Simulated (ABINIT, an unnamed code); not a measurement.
## A GW chain in ABINIT: CuI (Marshite)

Aim: the G0W0 gap of CuI (Marshite) on PBE, step by step.

Program: ABINIT 10.8.3. Level of theory: PBE and many-body steps on it, plane waves. Results are calculated unless marked as measured.

The database entry behind the starting cell differs from later determinations by our own check (about 0.15 % long (mineral sample)), so it need not match the best structure at ambient conditions.

In doubt: a PseudoDojo file used here is known to give poor structures and forces, which bears on pressures, cells, forces and phonons.

## 1. Starting point

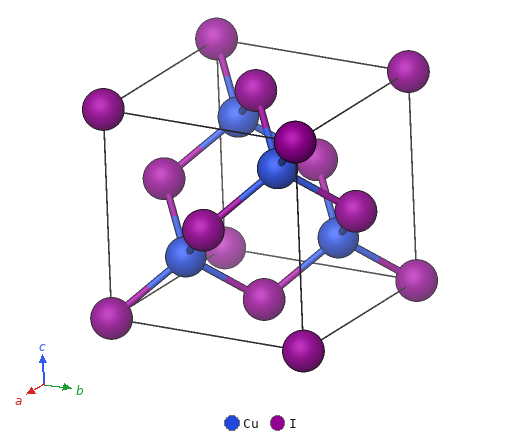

Start, viewed slightly off an axis; copper blue, iodine purple. This picture shows the conventional cell, with its axes. Bonds to atoms that aren't drawn are left out. Some periodic images of atoms are drawn too.

As a file:

```cif
data_structure
_symmetry_space_group_name_H-M 'F-43m'
_symmetry_Int_Tables_number 216
_cell_length_a 6.0630
_cell_length_b 6.0630
_cell_length_c 6.0630
_cell_angle_alpha 90.000
_cell_angle_beta 90.000
_cell_angle_gamma 90.000
_cell_volume 222.88
loop_
_atom_site_label
_atom_site_type_symbol
_atom_site_symmetry_multiplicity
_atom_site_Wyckoff_symbol
_atom_site_fract_x
_atom_site_fract_y
_atom_site_fract_z
_atom_site_occupancy
Cu1 Cu 4 d 0.25000 0.25000 0.75000 1
I1 I 4 a 0.00000 0.00000 0.00000 1
```

The cell and positions come from the Crystallography Open Database and are kept as given unless a step says otherwise. Spin-orbit coupling is left out unless a step names it.

## 2. Ground state

This step: ABINIT 10.8.3; DFT, PBE, plane waves, norm-conserving pseudopotentials.

The ground-state density comes first.

Input file run.abi:

```
acell 3*1.0 Angstrom
rprim 
  0.000000000000 3.031500000000 3.031500000000
  3.031500000000 -0.000000000000 3.031500000000
  3.031500000000 3.031500000000 0.000000000000
ntypat 2
znucl 29 53
natom 2
typat 1 2
xred 
  0.250000000000 0.250000000000 0.250000000000
  0.000000000000 0.000000000000 0.000000000000
pp_dirpath "pseudos"
pseudos "Cu.upf, I.upf"
ecut 42
ngkpt 6 6 6
nshiftk 1
shiftk 0 0 0
kptopt 1
chksymbreak 0
nband 18
occopt 1
tolvrs 1e-10
nstep 60
prtwf 0
optforces 0
optstress 0
indata_prefix "in"
outdata_prefix "out"
tmpdata_prefix "tmp"
```

Command:

```bash
$ OMP_NUM_THREADS=1 mpirun -n 8 abinit run.abi > log
```

Numbers of over 12 decimals in the logs are rounded to 6 here.

Log:

```text
.Version 10.8.3 of ABINIT. v10.8.2 released Aug 2026.

 Symmetries : space group F-4 3 m (#216); Bravais cF (face-center cubic)
================================================================================
 Values of the parameters that define the memory need of the present run
     intxc =       0    ionmov =       0      iscf =       7    lmnmax =       6
     lnmax =       6     mgfft =      48  mpssoang =       3    mqgrid =    3001
     natom =       2  nloc_mem =       1    nspden =       1   nspinor =       1
    nsppol =       1      nsym =      24    n1xccc =    2501    ntypat =       2
    occopt =       1   xclevel =       2
-    mband =          18        mffmem =           1         mkmem =           2
       mpw =        4897          nfft =      110592          nkpt =          16
================================================================================
  Rough estimation (10% accuracy) of disk space for files :
================================================================================

--------------------------------------------------------------------------------
------------- Echo of variables that govern the present computation ------------
--------------------------------------------------------------------------------
 -outvars: echo values of preprocessed input variables --------
            acell      1.8897261259E+00  1.8897261259E+00  1.8897261259E+00 Bohr

      chksymbreak           0
             ecut      4.20000000E+01 Hartree
-          fftalg         312

              ixc     -101130
              kpt      0.00000000E+00  0.00000000E+00  0.00000000E+00
                       1.66666667E-01  0.00000000E+00  0.00000000E+00
                       3.33333333E-01  0.00000000E+00  0.00000000E+00
                       5.00000000E-01  0.00000000E+00  0.00000000E+00
                       1.66666667E-01  1.66666667E-01  0.00000000E+00
                       3.33333333E-01  1.66666667E-01  0.00000000E+00
                       5.00000000E-01  1.66666667E-01  0.00000000E+00
                      -3.33333333E-01  1.66666667E-01  0.00000000E+00
                      -1.66666667E-01  1.66666667E-01  0.00000000E+00
   [... 5 further rows ...]
                      -3.33333333E-01  3.33333333E-01  1.66666667E-01
                      -3.33333333E-01  5.00000000E-01  1.66666667E-01
         kptrlatt        6    0    0      0    6    0      0    0    6
          kptrlen      4.86096717E+01
P           mkmem           2
            natom           2
            nband          18
            ngfft          48      48      48
             nkpt          16
            nstep          60
             nsym          24
           ntypat           2
              occ      2.000000  2.000000  2.000000  2.000000  2.000000  2.000000
                       2.000000  2.000000  2.000000  2.000000  2.000000  2.000000
                       2.000000  0.000000  0.000000  0.000000  0.000000  0.000000
        optforces           0
        optstress           0
            prtwf           0
            rprim      0.0000000000E+00  3.0315000000E+00  3.0315000000E+00
[...]
spgroup         216

           tolvrs      1.00000000E-10

             xred      2.5000000000E-01  2.5000000000E-01  2.5000000000E-01
[...]
znucl       29.00000   53.00000

================================================================================

 chkinp: Checking input parameters for consistency.

================================================================================
== DATASET  1 ==================================================================
-   mpi_nproc: 8, omp_nthreads: 1 (-1 if OMP is not activated)

--- !DatasetInfo
iteration_state: {dtset: 1, }
dimensions: {natom: 2, nkpt: 16, mband: 18, nsppol: 1, nspinor: 1, nspden: 1, mpw: 4897, }
cutoff_energies: {ecut:  42.0, pawecutdg:  -1.0, }
electrons: {nelect:   2.60000000E+01, charge:   0.00000000E+00, occopt:   1.00000000E+00, tsmear:   1.00000000E-02, }

 Real(R)+Recip(G) space primitive vectors, cartesian coordinates (Bohr,Bohr^-1):
 R(1)=  0.0000000  5.7287048  5.7287048  G(1)= -0.0872798  0.0872798  0.0872798
 R(2)=  5.7287048  0.0000000  5.7287048  G(2)=  0.0872798 -0.0872798  0.0872798
 R(3)=  5.7287048  5.7287048  0.0000000  G(3)=  0.0872798  0.0872798 -0.0872798
 Unit cell volume ucvol=  3.7600993E+02 bohr^3
 Angles (23,13,12)=  6.00000000E+01  6.00000000E+01  6.00000000E+01 degrees

 getcut: wavevector=  0.0000  0.0000  0.0000  ngfft=  48  48  48
         ecut(hartree)=     42.000   => boxcut(ratio)=   2.03086

--- Pseudopotential description ------------------------------------------------
- Cu Generated using ONCVPSP code by D. R. Hamann
- 29.00000  19.00000  171031                  znucl, zion, pspdat
12 -101130 2 -1 1492                          pspcod,pspxc,lmax,lloc,mmax
     nproj     2     2     2
  pspatm : epsatm=   21.66068635
         --- l  ekb(1:nproj) -->
[...]
pspatm: atomic psp has been read  and splines computed

- I Generated using ONCVPSP code by D. R. Hamann
- 53.00000   7.00000  171031                  znucl, zion, pspdat
12 -101130 2 -1 1196                          pspcod,pspxc,lmax,lloc,mmax
     nproj     2     2     2
  pspatm : epsatm=   19.17056757
         --- l  ekb(1:nproj) -->
[...]
2    4.134838    0.711910
 pspatm: atomic psp has been read  and splines computed

   1.06161260E+03                                ecore*ucvol(ha*bohr**3)
--------------------------------------------------------------------------------

_setup2: Arith. and geom. avg. npw (full set) are    4887.671    4887.663

================================================================================

--- !BeginCycle
iteration_state: {dtset: 1, }
solver: {iscf: 7, nstep: 60, nline: 4, wfoptalg: 0, }
tolerances: {tolvrs: 1.00E-10, }

     iter   Etot(hartree)      deltaE(h)  residm     vres2
 ETOT  1  -198.49932499269    -1.985E+02 2.197E-01 1.428E+04
 ETOT  2  -198.62838877951    -1.291E-01 1.416E-01 2.812E+04
 ETOT  3  -201.85821648741    -3.230E+00 3.329E-02 5.168E+03
 ETOT  4  -202.28168608485    -4.235E-01 1.171E-01 1.994E+03
 ETOT  5  -202.45053120802    -1.688E-01 2.533E-03 7.482E+02
 ETOT  6  -202.51508045913    -6.455E-02 6.536E-04 2.857E+02
 ETOT  7  -202.55301032748    -3.793E-02 6.418E-04 3.088E+01
 ETOT  8  -202.55456500006    -1.555E-03 1.987E-01 1.990E+01
 ETOT  9  -202.55759561681    -3.031E-03 1.776E-02 4.280E-01
 ETOT 10  -202.55765731972    -6.170E-05 1.450E-04 3.819E-03
 ETOT 11  -202.55765777924    -4.595E-07 1.649E-05 1.349E-03
 ETOT 12  -202.55765802563    -2.464E-07 3.672E-06 7.583E-06
 ETOT 13  -202.55765802693    -1.297E-09 3.106E-07 5.036E-07
 ETOT 14  -202.55765802699    -6.722E-11 5.726E-07 2.429E-07
 ETOT 15  -202.55765802704    -4.806E-11 4.875E-08 1.304E-10
 ETOT 16  -202.55765802703     1.427E-11 9.699E-08 2.870E-11

 At SCF step   16       vres2   =  2.87E-11 < tolvrs=  1.00E-10 =>converged.

--- !ResultsGS
iteration_state: {dtset: 1, }
comment   : Summary of ground state results
lattice_vectors:
- [  0.0000000,   5.7287048,   5.7287048, ]
- [  5.7287048,  -0.0000000,   5.7287048, ]
- [  5.7287048,   5.7287048,   0.0000000, ]
lattice_lengths: [   8.10161,    8.10161,    8.10161, ]
lattice_angles: [ 60.000,  60.000,  60.000, ] # degrees, (23, 13, 12)
lattice_volume:   3.7600993E+02
convergence: {deltae:  1.427E-11, res2:  2.870E-11, residm:  9.699E-08, diffor:  0.000E+00, }
etotal    :  -2.02557658E+02
entropy   :   0.00000000E+00
fermie    :   1.43174079E-01
cartesian_stress_tensor: null
pressure_GPa: null
xred      :
- [  2.5000E-01,   2.5000E-01,   2.5000E-01, Cu]
- [  0.0000E+00,   0.0000E+00,   0.0000E+00,  I]
cartesian_forces: null
force_length_stats: {min: null, max: null, mean: null, }

 Integrated electronic density in atomic spheres:
 ------------------------------------------------
 Atom  Sphere_radius  Integrated_density
    1        2.00000         17.36540554
    2        2.00000          2.86755521
================================================================================

 ----iterations are completed or convergence reached----

 Mean square residual over all n,k,spin=   33.817E-11; max=  96.988E-09
 reduced coordinates (array xred) for    2 atoms
       0.250000000000      0.250000000000      0.250000000000
       0.000000000000      0.000000000000      0.000000000000
 rms dE/dt=  0.0000E+00; max dE/dt=  0.0000E+00; dE/dt below (all hartree)
    1       0.000000000000      0.000000000000      0.000000000000
    2       0.000000000000      0.000000000000      0.000000000000

 cartesian coordinates (angstrom) at end:
    1      1.515750     1.515750     1.515750
    2      0.000000     0.000000     0.000000
 length scales=  1.889726125908  1.889726125908  1.889726125908 bohr
              =  1.000000000000  1.000000000000  1.000000000000 angstroms
 prteigrs : about to open file out_EIG
 Fermi (or HOMO) energy (hartree) =   0.14317   Average Vxc (hartree)=  -0.33457
 Eigenvalues (hartree) for nkpt=  16  k points:
 kpt#   1, nband= 18, wtk=  0.00463, kpt=  0.0000  0.0000  0.0000 (reduced coord)
  -3.95427   -2.38976   -2.38976   -2.38976   -0.37361    0.00854    0.00854    0.00854
   0.07568    0.07568    0.14317    0.14317    0.14317    0.18334    0.32176    0.32176
   0.32176    0.44822
 prteigrs : prtvol=0 or 1, do not print more k-points.

--- !EnergyTerms
iteration_state     : {dtset: 1, }
comment             : Components of total free energy in Hartree
kinetic             :  9.06607846831494E+01
hartree             :  9.19220282932256E+01
xc                  : -2.73488817867739E+01
Ewald energy        : -9.13430046365284E+01
psp_core            :  2.82336320036765E+00
local_psp           : -2.37541212098357E+02
non_local_psp       : -3.17307356821112E+01
total_energy        : -2.02557658027028E+02
total_energy_eV     : -5.51187466965479E+03
band_energy         : -2.21464848611041E+01

== END DATASET(S) ==============================================================
================================================================================

 -outvars: echo values of variables after computation  --------
           etotal     -2.0255765803E+02
            nband          18
             nkpt          16
          spgroup         216
 [... the other variables as echoed above ...]

 Calculation completed.
```

Elapsed: 9 s, on 8 MPI ranks of Arm Neoverse V2, shared host; peak memory 0.65 GiB; 71 s of CPU time.

This step gave:

```
total energy               : -5511.8747 eV
gap                        : 1.093 eV
k of the valence top       : 0, 0, 0
k of the conduction bottom : 0, 0, 0
least direct gap           : 1.093 eV
```

The gap is direct, at Γ.

(Part 1 of 3 ends here.)

[Paths, hosts, dates, memory and timing lines, banners, echoed tables and standing remarks are left out of the program output.]

[Logs are printed without paths, hosts, clocks, repeated set-up lines and the standing remarks that a program may print on its own settings, such as how far it seeks lower states.]

[Runs of the session that timed out or met a known fault of the program may be left out.]

[Hosts, paths, dates, database ids (printed as entryN), source tags and the programs' standing remarks are cut or masked in the printed files.]

[G0W0 gaps are taken among the corrected bands and points alone; a level outside them can change the order at an edge.]

[Where the unnamed code stands beside ABINIT at settings called matched, ABINIT's density can come from a denser mesh and the files from another edition; pairs whose starting gaps differed by over 0.03 eV were left out, so agreement reads better than it is.]
